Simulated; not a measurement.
**Run report: PdS₂, geometry relaxation (part 1 of 2)**

System: PdS₂ (slab, 3 atoms in the cell).
Method: DFT PBE+D3(BJ), scalar-relativistic, plane waves, PAW, no spin polarisation.

It belongs to a series of runs on one base structure; here: sheet relaxed with its cell in the plane.

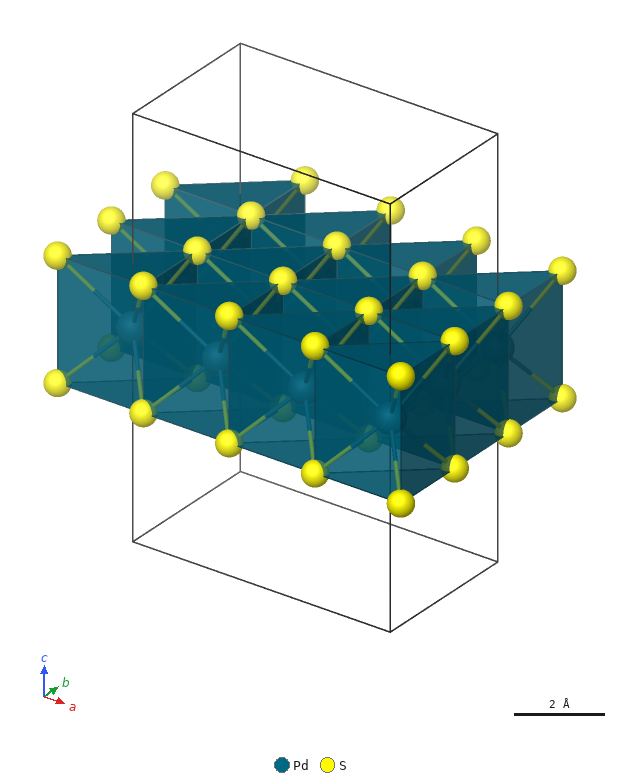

Fig. 1: The starting structure (polyhedral view of the 3 × 2 repeat of the cell, with the vacuum cut short, seen slightly off an axis; polyhedra are completed across the faces of the cell).

Summary

| quantity | value |
| --- | --- |
| outcome | converged |
| electrons treated | 30 |
| free energy | −8777.4159 eV |
| work function, top face | 4.08 eV |
| work function, bottom face | 4.08 eV |
| Fermi energy | −0.983 eV |
| gap on the k-point mesh | none (metallic) |
| final volume | 258.02 Å³ |
| work function (upper face) | 4.08 eV |
| largest force (length of the vector) at the end | 0.003 eV/Å |
| hardware | 1 thread of Intel Xeon (Granite Rapids), 16 GiB of memory available, shared host |
| wall time | 74 s |
| peak memory | 0.52 GiB |

Input
```yaml
crystal:
  lattice:
    - [3.15644984, 0.0, 0.0]
    - [-1.57822492, 2.73356575, 0.0]
    - [0.0, 0.0, 19.9633439138]
  atoms:
    - { symbol: Pd, position: [0.0, 0.0, 0.5] }
    - { symbol: S, position: [0.33333333, 0.66666667, 0.5742196279] }
    - { symbol: S, position: [0.33333333, 0.66666667, 0.4257803721] }
basis:
  ecutwfc: 420.0
  fft_grid_basis: typed
kpoints:
  mp_grid: { grid: [12, 12, 1] }
hamiltonian:
  xc: pbe
  dispersion: d3bj
scf:
  occupations: { method: gaussian, width: 0.05 }
output:
  forces: true
  eigenvalues: true
  stress: true
efield:
  axis: 3
  dipole_correction: true
  ramp_width: 0.04
relax:
  adjacent_minimum: "off"
  f_tol: 0.02
  max_steps: 60
  cell: { fix: [c, alpha, beta], stress_tol: 0.05 }
```

Run as:
```bash
dft run input.yaml --threads 1 --pin off --max-ram 2211MiB --backend cpu --events-out ev --progress --plain --runs-dir out
```

What the program printed
```
Engine: dft, x86_64-unknown-linux-gnu
Pseudopotentials: kind: paw
Pseudopotential: Pd, paw, valence charge 18, recommended cutoff 420 eV (normal), Pd.paw
Pseudopotential: S, paw, valence charge 6, recommended cutoff 420 eV (normal), S.paw
Functional definition: PBE
  parameter kappa = 0.804
  parameter beta = 0.06672455060314922
  exchange = pbe_x(kappa = kappa, mu = beta*pi^2/3)
  correlation = pbe_c(beta = beta)
Crystal: 3 atoms, lattice volume = 172.251 Å³
Basis set: ecut = 420 eV, 3319 PW (Γ), exchange–correlation on 48×48×270 points (8 copies of the dense FFT grid, shifted against one another)
Bands: 19, of which v1, the nominal top of the filled ones, is band 15 counted from 1 (14 counted from 0)
Symmetry: 6 space group operations
k-points: 19 of 144 (time reversal used)
Non-local potential: Pd, projectors of the file, l = 0: 2, l = 1: 2, l = 2: 2, l = 3: 1
Non-local potential: S, projectors of the file, l = 0: 2, l = 1: 2, l = 2: 2
PAW form: soft (Blöchl's): semilocal exchange-correlation on the pseudo side does not see the compensation charge
PAW one-centre angular grid: Pd, 590 points (default); XC on 64 Gauss nodes
PAW one-centre angular grid: S, 110 points (default); XC on 64 Gauss nodes
Initial density: superposition of atomic densities (neutral atoms: chi_scale 0, normalization atom), corrected by the library's trained network
Initial wavefunctions: pseudopotential atomic-orbital guess
Functional: x = pbe(κ = 0.804, μ = 0.2195149727645171), c = pbe(β = 0.06672455060314922)
SCF iter   1: F=—  HF=-8776.784677 eV  |F-HF|=—  |Δ(HF+E_count)|=         —  Δρ=3.71e-3  dr2=2.43e-2  ethr=1.77e-3  p=0.000 e·Å  D=1.38e-13 V/Å  ΔV_dip=-0.00 eV  dr2_dipole=1.27e-9  V_vac-E_F(+/−)=5.59/5.59 eV  ⟨swp⟩=9.6  Hψ=2523  notcnv=0
efield: sawtooth ramp at fractional position 0.9800 (placed from the atoms, in the widest stretch of the axis that holds none; the zero of the levels goes with the place), width 0.0400; the density the first Hamiltonian is built on has a dipole p = 0.000 e·Å; the dipole correction subtracts the counter field D = 1.38e-13 V/Å, which shifts the + side's vacuum level by -0.00 eV against the − side's; the planar-averaged density in the ramp window peaks in size at 1.4e-5 e/Å³
preconditioner: auto → LDOS  [metal: Δε(μ)=0.011 eV  Ē_g=9.095 eV  σ=0.050 eV  W_gap=0.12  n_scr=12 (ndim 8)  ℏωp=13.3 eV  f_vac=0.675  D(μ)=8.65/eV (n_scr^D=96)  β→1.0]
SCF iter   2: F=—  HF=-8776.785961 eV  |F-HF|=—  |Δ(HF+E_count)|=   1.28e-3  Δρ=2.31e-3  dr2=1.71e-2  ethr=8.11e-5  p=0.000 e·Å  D=1.09e-6 V/Å  ΔV_dip=-0.00 eV  dr2_dipole=7.67e-10  V_vac-E_F(+/−)=5.37/5.37 eV  ⟨swp⟩=2.9  Hψ=888  notcnv=0  defer=4
SCF iter   3: F=—  HF=-8776.783688 eV  |F-HF|=—  |Δ(HF+E_count)|=   2.27e-3  Δρ=1.45e-3  dr2=4.49e-3  ethr=5.71e-5  p=0.000 e·Å  D=2.28e-7 V/Å  ΔV_dip=-0.00 eV  dr2_dipole=1.00e-10  V_vac-E_F(+/−)=5.38/5.38 eV  ⟨swp⟩=2.0  Hψ=601  notcnv=0  defer=4
SCF iter   4: F=—  HF=-8776.783609 eV  |F-HF|=—  |Δ(HF+E_count)|=   7.92e-5  Δρ=8.76e-4  dr2=2.19e-3  ethr=1.50e-5  p=0.000 e·Å  D=3.02e-7 V/Å  ΔV_dip=-0.00 eV  dr2_dipole=1.54e-10  V_vac-E_F(+/−)=5.36/5.36 eV  ⟨swp⟩=2.2  Hψ=542  notcnv=0  defer=4
SCF iter   5: F=—  HF=-8776.783624 eV  |F-HF|=—  |Δ(HF+E_count)|=   1.55e-5  Δρ=4.79e-4  dr2=6.38e-4  ethr=7.30e-6  p=-0.000 e·Å  D=-1.96e-8 V/Å  ΔV_dip=0.00 eV  dr2_dipole=2.22e-11  V_vac-E_F(+/−)=5.38/5.38 eV  ⟨swp⟩=1.5  Hψ=399  notcnv=0  defer=4
SCF iter   6: F=—  HF=-8776.783651 eV  |F-HF|=—  |Δ(HF+E_count)|=   2.72e-5  Δρ=1.44e-4  dr2=1.38e-4  ethr=2.13e-6  p=-0.000 e·Å  D=-5.62e-7 V/Å  ΔV_dip=0.00 eV  dr2_dipole=2.69e-12  V_vac-E_F(+/−)=5.39/5.39 eV  ⟨swp⟩=2.6  Hψ=545  notcnv=0  defer=4
SCF iter   7: F=—  HF=-8776.783672 eV  |F-HF|=—  |Δ(HF+E_count)|=   2.06e-5  Δρ=5.29e-5  dr2=1.47e-5  ethr=4.61e-7  p=-0.000 e·Å  D=-2.25e-7 V/Å  ΔV_dip=0.00 eV  dr2_dipole=4.22e-11  V_vac-E_F(+/−)=5.38/5.38 eV  ⟨swp⟩=2.0  Hψ=455  notcnv=0  defer=4
SCF iter   8: F=—  HF=-8776.783599 eV  |F-HF|=—  |Δ(HF+E_count)|=   7.34e-5  Δρ=1.15e-5  dr2=5.65e-7  ethr=4.88e-8  p=-0.000 e·Å  D=-1.74e-7 V/Å  ΔV_dip=0.00 eV  dr2_dipole=4.84e-12  V_vac-E_F(+/−)=5.37/5.37 eV  ⟨swp⟩=2.1  Hψ=535  notcnv=0  defer=4
SCF iter   9: F=—  HF=-8776.783599 eV  |F-HF|=—  |Δ(HF+E_count)|=   3.00e-7  Δρ=7.30e-6  dr2=1.39e-7  ethr=1.88e-9  p=0.000 e·Å  D=2.31e-7 V/Å  ΔV_dip=-0.00 eV  dr2_dipole=1.27e-11  V_vac-E_F(+/−)=5.37/5.37 eV  ⟨swp⟩=2.2  Hψ=576  notcnv=0  defer=4
SCF iter  10: F=-8776.783599 eV  HF=-8776.783599 eV  |F-HF|=1.63e-8  |Δ(HF+E_count)|=   1.73e-8  Δρ=2.25e-6  dr2=8.09e-9  ethr=3.33e-10  p=-0.000 e·Å  D=-3.06e-7 V/Å  ΔV_dip=0.00 eV  dr2_dipole=3.38e-14  V_vac-E_F(+/−)=5.37/5.37 eV  ⟨swp⟩=8.3  Hψ=1812  notcnv=0
SCF 1 converged in 10 iterations: F = -8776.783599 eV  dr2 = 8.09e-9
  greatest PAW one-centre occupation: 0.999 electrons in one spin orbital (limit 2), on the Pd atom at site 0 (counted from 0), in its partial waves of l = 0
relax step   1: F+E_penalty+E_count = -8776.78359894 eV  Δ(F+E_penalty+E_count) = +0.000e0 eV  max|allowed force component| = 1.372e0 eV/Å  Δτ_max = 0.0000 Å  P = +4.306 GPa  Ω = 172.251 Å³  fix = [c, alpha, beta]  reactions: c +3.773 GPa  (10 SCF iters, dr2 threshold 1.00e-7 eV, accepted)
Crystal: 3 atoms, lattice volume = 186.993 Å³
Basis set: ecut = 420 eV, 3727 PW (Γ), exchange–correlation on 48×48×270 points (8 copies of the dense FFT grid, shifted against one another)
Initial density: handed on by an earlier stage of this run
Initial wavefunctions: those handed on with the density
iter 1 solved again at ethr=6.33e-4 eV; its pass at ethr=3.10e-3 eV (dr2=1.90e-1 eV) is discarded
SCF iter   1: F=—  HF=-8777.076164 eV  |F-HF|=—  |Δ(HF+E_count)|=         —  Δρ=7.14e-3  dr2=1.92e-1  ethr=6.33e-4  p=-0.000 e·Å  D=-3.06e-7 V/Å  ΔV_dip=0.00 eV  dr2_dipole=7.56e-13  V_vac-E_F(+/−)=5.58/5.58 eV  ⟨swp⟩=1.1  Hψ=2633  notcnv=0
efield: sawtooth ramp at fractional position 0.9800 (handed on by an earlier solve), width 0.0400; the density the first Hamiltonian is built on has a dipole p = -0.000 e·Å; the dipole correction subtracts the counter field D = -3.06e-7 V/Å, which shifts the + side's vacuum level by +0.00 eV against the − side's; the planar-averaged density in the ramp window peaks in size at 1.9e-6 e/Å³
preconditioner: auto → LDOS  [metal: Δε(μ)=0.030 eV  Ē_g=8.742 eV  σ=0.050 eV  W_gap=0.31  n_scr=12 (ndim 8)  ℏωp=12.7 eV  f_vac=0.671  D(μ)=4.17/eV (n_scr^D=12)  β→1.0]
SCF iter   2: F=—  HF=-8777.048509 eV  |F-HF|=—  |Δ(HF+E_count)|=   2.77e-2  Δρ=4.26e-3  dr2=5.42e-2  ethr=6.33e-4  p=-0.000 e·Å  D=-1.32e-9 V/Å  ΔV_dip=0.00 eV  dr2_dipole=9.37e-11  V_vac-E_F(+/−)=5.52/5.52 eV  ⟨swp⟩=2.5  Hψ=430  notcnv=0
SCF iter   3: F=—  HF=-8777.047817 eV  |F-HF|=—  |Δ(HF+E_count)|=   6.93e-4  Δρ=1.30e-3  dr2=7.69e-3  ethr=1.81e-4  p=-0.000 e·Å  D=-8.87e-7 V/Å  ΔV_dip=0.00 eV  dr2_dipole=3.30e-10  V_vac-E_F(+/−)=5.49/5.49 eV  ⟨swp⟩=3.2  Hψ=618  notcnv=0  defer=2
SCF iter   4: F=—  HF=-8777.047108 eV  |F-HF|=—  |Δ(HF+E_count)|=   7.09e-4  Δρ=5.26e-4  dr2=5.07e-4  ethr=2.56e-5  p=0.000 e·Å  D=7.79e-7 V/Å  ΔV_dip=-0.00 eV  dr2_dipole=5.04e-11  V_vac-E_F(+/−)=5.47/5.47 eV  ⟨swp⟩=2.1  Hψ=587  notcnv=0  defer=4
SCF iter   5: F=—  HF=-8777.047060 eV  |F-HF|=—  |Δ(HF+E_count)|=   4.75e-5  Δρ=8.72e-5  dr2=3.54e-5  ethr=1.69e-6  p=0.000 e·Å  D=7.83e-8 V/Å  ΔV_dip=-0.00 eV  dr2_dipole=3.80e-12  V_vac-E_F(+/−)=5.46/5.46 eV  ⟨swp⟩=2.1  Hψ=623  notcnv=0  defer=4
SCF iter   6: F=—  HF=-8777.047003 eV  |F-HF|=—  |Δ(HF+E_count)|=   5.68e-5  Δρ=2.58e-5  dr2=2.00e-6  ethr=1.18e-7  p=0.000 e·Å  D=1.15e-7 V/Å  ΔV_dip=-0.00 eV  dr2_dipole=3.54e-13  V_vac-E_F(+/−)=5.46/5.46 eV  ⟨swp⟩=2.2  Hψ=571  notcnv=0  defer=4
SCF iter   7: F=-8777.047005 eV  HF=-8777.047005 eV  |F-HF|=1.89e-7  |Δ(HF+E_count)|=   1.48e-6  Δρ=8.37e-6  dr2=2.44e-7  ethr=1.00e-9  p=0.000 e·Å  D=8.60e-10 V/Å  ΔV_dip=-0.00 eV  dr2_dipole=4.49e-13  V_vac-E_F(+/−)=5.46/5.46 eV  ⟨swp⟩=9.9  Hψ=1968  notcnv=0
SCF 2 converged in 7 iterations: F = -8777.047005 eV  dr2 = 2.44e-7
relax step   2: F+E_penalty+E_count = -8777.04700497 eV  Δ(F+E_penalty+E_count) = -2.634e-1 eV  max|allowed force component| = 6.219e-2 eV/Å  Δτ_max = 0.0149 Å  P = +0.591 GPa  Ω = 186.993 Å³  energy of the carried Pulay correction = -9.125e-4 eV  fix = [c, alpha, beta]  reactions: c -0.165 GPa  (7 SCF iters, dr2 threshold 3.00e-7 eV, accepted)
[... from here on the SCF iterations and repeated set-up lines of each step are left out, up to the last step ...]
SCF 3 converged in 6 iterations: F = -8777.103046 eV  dr2 = 1.29e-7
relax step   3: F+E_penalty+E_count = -8777.10304645 eV  Δ(F+E_penalty+E_count) = -5.604e-2 eV  max|allowed force component| = 2.558e-1 eV/Å  Δτ_max = 0.0658 Å  P = -0.287 GPa  Ω = 200.230 Å³  energy of the carried Pulay correction = -1.671e-3 eV  fix = [c, alpha, beta]  reactions: c -0.598 GPa  (6 SCF iters, dr2 threshold 3.00e-7 eV, accepted)
SCF 4 converged in 8 iterations: F = -8777.116296 eV  dr2 = 1.99e-11
relax step   4: F+E_penalty+E_count = -8777.11629624 eV  Δ(F+E_penalty+E_count) = -1.325e-2 eV  max|allowed force component| = 1.544e-1 eV/Å  Δτ_max = 0.0526 Å  P = -0.277 GPa  Ω = 206.737 Å³  energy of the carried Pulay correction = -2.024e-3 eV  fix = [c, alpha, beta]  reactions: c -0.349 GPa  (8 SCF iters, dr2 threshold 3.00e-7 eV, accepted)
SCF 5 converged in 5 iterations: F = -8777.119210 eV  dr2 = 1.78e-8
relax step   5: F+E_penalty+E_count = -8777.11920970 eV  Δ(F+E_penalty+E_count) = -2.913e-3 eV  max|allowed force component| = 1.139e-2 eV/Å  Δτ_max = 0.0215 Å  P = +0.073 GPa  Ω = 207.058 Å³  energy of the carried Pulay correction = -2.041e-3 eV  fix = [c, alpha, beta]  reactions: c +0.005 GPa  (5 SCF iters, dr2 threshold 3.00e-7 eV, accepted)
SCF 6 converged in 6 iterations: F = -8777.119930 eV  dr2 = 1.52e-9
relax step   6: F+E_penalty+E_count = -8777.11992995 eV  Δ(F+E_penalty+E_count) = -7.203e-4 eV  max|allowed force component| = 5.244e-3 eV/Å  Δτ_max = 0.0170 Å  P = +0.022 GPa  Ω = 209.548 Å³  energy of the carried Pulay correction = -2.173e-3 eV  fix = [c, alpha, beta]  reactions: c -0.012 GPa  (6 SCF iters, dr2 threshold 2.87e-8 eV, accepted)
SCF 7 converged in 9 iterations: F = -8777.119945 eV  dr2 = 2.49e-13
relax step   7: F+E_penalty+E_count = -8777.11994500 eV  Δ(F+E_penalty+E_count) = -1.505e-5 eV  max|allowed force component| = 2.270e-3 eV/Å  Δτ_max = 0.0084 Å  P = -0.010 GPa  Ω = 210.813 Å³  energy of the carried Pulay correction = -2.239e-3 eV  fix = [c, alpha, beta]  reactions: c -0.021 GPa  (9 SCF iters, accepted)
SCF 8 converged in 7 iterations: F = -8777.129412 eV  dr2 = 4.84e-12
relax step   8: F+E_penalty+E_count = -8777.12941247 eV  Δ(F+E_penalty+E_count) = -9.467e-3 eV  max|allowed force component| = 1.838e-3 eV/Å  Δτ_max = 0.0000 Å  P = +0.086 GPa  Ω = 210.813 Å³  fix = [c, alpha, beta]  reactions: c +0.001 GPa  stress off target by 1.28e-1 GPa on what of the cell is left free  SCF on the basis re-selected at this cell (its energy is not comparable with the rows above)  (7 SCF iters)
SCF 9 converged in 9 iterations: F = -8777.131994 eV  dr2 = 4.14e-13
relax step   9: F+E_penalty+E_count = -8777.13199363 eV  Δ(F+E_penalty+E_count) = -2.581e-3 eV  max|allowed force component| = 1.543e-2 eV/Å  Δτ_max = 0.0292 Å  P = +0.041 GPa  Ω = 215.122 Å³  energy of the carried Pulay correction = -1.995e-4 eV  fix = [c, alpha, beta]  reactions: c -0.030 GPa  (9 SCF iters, dr2 threshold 4.12e-8 eV, accepted)
SCF 10 converged in 9 iterations: F = -8777.230346 eV  dr2 = 2.73e-9
relax step  10: F+E_penalty+E_count = -8777.23034573 eV  Δ(F+E_penalty+E_count) = -9.835e-2 eV  max|allowed force component| = 4.846e-1 eV/Å  Δτ_max = 0.1376 Å  P = +0.115 GPa  Ω = 234.547 Å³  energy of the carried Pulay correction = -1.841e-3 eV  fix = [c, alpha, beta]  reactions: c -0.764 GPa  (9 SCF iters, dr2 threshold 1.48e-8 eV, accepted)
SCF 11 converged in 7 iterations: F = -8777.302063 eV  dr2 = 2.33e-8
relax step  11: F+E_penalty+E_count = -8777.30206280 eV  Δ(F+E_penalty+E_count) = -7.172e-2 eV  max|allowed force component| = 1.952e0 eV/Å  Δτ_max = 0.1725 Å  P = +1.442 GPa  Ω = 254.566 Å³  energy of the carried Pulay correction = -3.732e-3 eV  fix = [c, alpha, beta]  reactions: c +2.432 GPa  (7 SCF iters, dr2 threshold 3.00e-7 eV, accepted)
SCF 12 converged in 6 iterations: F = -8777.325283 eV  dr2 = 7.06e-8
relax step  12: F+E_penalty+E_count = -8777.32528285 eV  Δ(F+E_penalty+E_count) = -2.322e-2 eV  max|allowed force component| = 1.204e0 eV/Å  Δτ_max = 0.1105 Å  P = -1.171 GPa  Ω = 260.131 Å³  energy of the carried Pulay correction = -4.211e-3 eV  fix = [c, alpha, beta]  reactions: c -1.647 GPa  (6 SCF iters, dr2 threshold 3.00e-7 eV, accepted)
SCF 13 converged in 6 iterations: F = -8777.390552 eV  dr2 = 1.76e-8
relax step  13: F+E_penalty+E_count = -8777.39055244 eV  Δ(F+E_penalty+E_count) = -6.527e-2 eV  max|allowed force component| = 3.300e-1 eV/Å  Δτ_max = 0.0291 Å  P = +0.100 GPa  Ω = 250.366 Å³  energy of the carried Pulay correction = -3.358e-3 eV  fix = [c, alpha, beta]  reactions: c -0.455 GPa  (6 SCF iters, dr2 threshold 3.00e-7 eV, accepted)
SCF 14 converged in 6 iterations: F = -8777.406951 eV  dr2 = 2.03e-8
relax step  14: F+E_penalty+E_count = -8777.40695125 eV  Δ(F+E_penalty+E_count) = -1.640e-2 eV  max|allowed force component| = 4.613e-2 eV/Å  Δτ_max = 0.0292 Å  P = -0.008 GPa  Ω = 257.690 Å³  energy of the carried Pulay correction = -4.004e-3 eV  fix = [c, alpha, beta]  reactions: c +0.051 GPa  (6 SCF iters, dr2 threshold 3.00e-7 eV, accepted)
SCF 15 converged in 5 iterations: F = -8777.407210 eV  dr2 = 1.73e-9
relax step  15: F+E_penalty+E_count = -8777.40721039 eV  Δ(F+E_penalty+E_count) = -2.591e-4 eV  max|allowed force component| = 2.937e-3 eV/Å  Δτ_max = 0.0026 Å  P = -0.003 GPa  Ω = 257.048 Å³  energy of the carried Pulay correction = -3.948e-3 eV  fix = [c, alpha, beta]  reactions: c -0.004 GPa  (5 SCF iters, dr2 threshold 1.33e-7 eV, accepted)
SCF 16 converged in 7 iterations: F = -8777.415605 eV  dr2 = 3.87e-12
relax step  16: F+E_penalty+E_count = -8777.41560480 eV  Δ(F+E_penalty+E_count) = -8.394e-3 eV  max|allowed force component| = 2.852e-3 eV/Å  Δτ_max = 0.0000 Å  P = +0.060 GPa  Ω = 257.048 Å³  fix = [c, alpha, beta]  reactions: c +0.002 GPa  stress off target by 8.91e-2 GPa on what of the cell is left free  SCF on the basis re-selected at this cell (its energy is not comparable with the rows above)  (7 SCF iters)
SCF 17 converged in 5 iterations: F = -8777.415876 eV  dr2 = 2.04e-9
relax step  17: F+E_penalty+E_count = -8777.41587600 eV  Δ(F+E_penalty+E_count) = -2.712e-4 eV  max|allowed force component| = 2.789e-3 eV/Å  Δτ_max = 0.0014 Å  P = +0.010 GPa  Ω = 258.021 Å³  energy of the carried Pulay correction = -3.242e-5 eV  fix = [c, alpha, beta]  reactions: c +0.002 GPa  (5 SCF iters, dr2 threshold 1.98e-8 eV, accepted)
iter 1 solved again at ethr=9.42e-7 eV; its pass at ethr=3.10e-3 eV (dr2=2.83e-4 eV) is discarded
```
